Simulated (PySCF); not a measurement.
C₅H₇FO₃Si

Input

```
{"job": {"kind": "nmr", "xc": "PBE0", "basis": "pcSseg-1"}, "charge": 0, "multiplicity": 1}
C     -0.968308     1.988902    -0.686942
O     -1.566177     0.709714    -0.583591
C     -0.820859    -0.303614    -0.162005
C      0.463745    -0.448071     0.222014
Si     2.067604     0.491771     0.455284
F      1.861527     2.050682     0.057828
C      0.629992    -1.860373     0.573291
O      1.636193    -2.389148     0.964324
O     -0.540249    -2.530991     0.396676
C     -1.521220    -1.640565    -0.065528
H     -1.753784     2.654533    -1.037901
H     -0.596773     2.325989     0.282038
H     -0.140747     1.977479    -1.397978
H      2.428950     0.538576     1.860983
H      3.069036     0.028832    -0.488424
H     -1.896888    -1.972326    -1.039584
H     -2.359040    -1.609361     0.639604
```

Launched as:

```sh
OMP_NUM_THREADS=1 python probes_run.py task.json out
```

Geometry: GFN2-xTB.

Computed with PBE0/pcSseg-1, SCF density, gas phase, non-relativistic in PySCF 2.14.0.

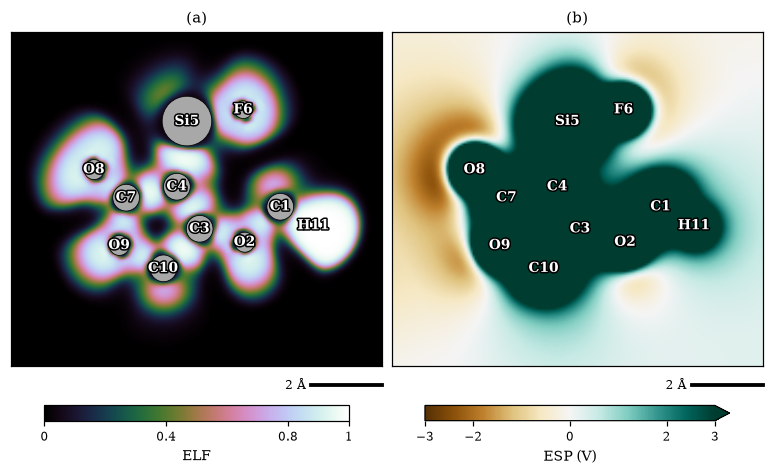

Figure 1. (a) ELF; (b) electrostatic potential on the plane of atoms O2, C3 and C4. Grey discs cover the atomic cores in the ELF map.

### Describe what can be read from this map.

- The plane passes through C, O, Si, F and H nuclei.
- C–O (1.20 Å): the ELF peaks at about 0.85 between the atoms (a multiple bond).
- C–C (1.35 Å): the ELF peaks at about 0.90 between the atoms (localised, covalent bonding).
- Si–F (1.62 Å): the ELF peaks at about 0.85 in the valence shell of F, 0.5 Å from its nucleus, and is about 0.55 at the midpoint.
- C–Si (1.87 Å): the ELF peaks at about 0.95 between the atoms, as expected for a shared electron pair.
- C–H (1.09 Å): the ELF climbs to about 1 towards the hydrogen, as it does in any bond to H: an ordinary covalent bond to hydrogen.
- The ELF also peaks beside O2, O9, O8 and F6, away from the bonds: lone-pair regions.
- In this plane, outside the dense part of the molecule, the potential is most negative (−2.4 V) near O8.

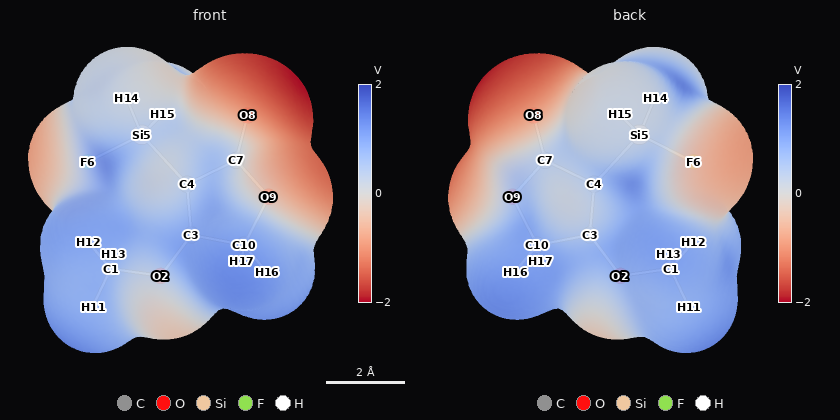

Figure 2. The molecular electrostatic potential painted on the density surface at 0.002 e/bohr³, seen from the front and from behind; red is negative and blue positive.

### Describe the electrostatic potential map.

The most negative region (about −1.9 V) lies over O8, the most positive (about +1.3 V) over Si5, H11, H16 and H17. O8 is a likely acceptor of a hydrogen bond.

### How polar is the molecule by this calculation?

Its dipole moment is 4.61 D.

Run time: the PBE0/pcSseg-1 NMR shielding run behind this (17 atoms in its input) needed 94 s of wall time on one thread of Arm Neoverse N1, with a peak memory of 1 GiB. The host was shared with other jobs, which can slow a run.
